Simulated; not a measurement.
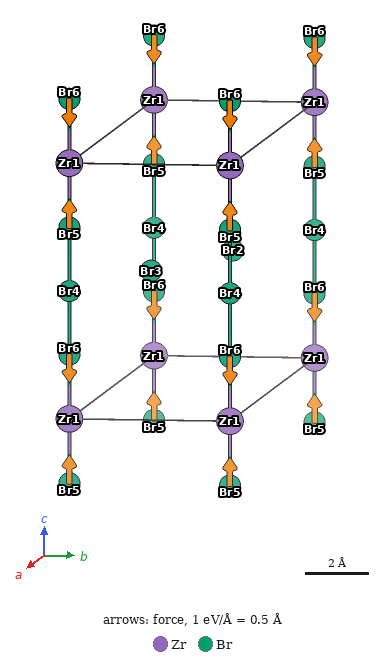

Starting geometry of a crystal of ZrBr5 (a generated structure, set up in P6/mmm) (coarse preliminary run) with the computed forces as orange arrows. Style: ball-and-stick. Shown: the cell of the calculation, from a free direction.

Theory: DFT PBE, scalar-relativistic, plane waves, PAW. Set-up: plane-wave cutoff 420 eV; k-point mesh 6 × 6 × 2; occupations gaussian; smearing width 0.1 eV; no spin polarisation; cell and atoms relaxed; force threshold 0.04 eV/Å; at most 70 steps.

**Is this structure relaxed? If not, where do the atoms go?**

It isn't relaxed: the largest force vector, on Br atoms, is 2.09 eV/Å. The atoms end up moving mostly along the starting forces (cosine between the two patterns 1.00). The energy falls by 791 meV per atom in 11 accepted moves (13 points after the start). Largest force component: 2.1 eV/Å at the start, 0.0051 eV/Å at the end. Pressure: 13.49 GPa at the start and 0.01 GPa at the end. The SCF was repeated twice at an unchanged geometry on a basis and grid sized afresh for the cell, which shifted the energy by 25.9 meV per atom at most. The largest moves relative to the cell, 0.83 Å, are those of Br5 and Br6. Br6 goes along −c. Zr stays in place. The drawn cell changes as follows: a = b 5.104 → 5.144 Å (+0.8 %), c 9.168 → 13.084 Å (+42.7 %); the volume changes by +44.9 %. Among the contacts that change: Br4–Br5 2.276 → 4.075 Å, Zr1–Br5 2.308 → 2.467 Å. Near contacts open: Br4–Br5 (2.28 → 4.07 Å), Br4–Br6 (2.28 → 4.07 Å). The space group stays P6/mmm (No. 191). The run took 60 s on 1 thread of Intel(R) Xeon(R) Platinum 8488C (Sapphire Rapids) (shared host), peak memory 0.57 GiB.

Limits of the set-up: an odd number of electrons was run without spin polarisation, which fails if the electron would localise.
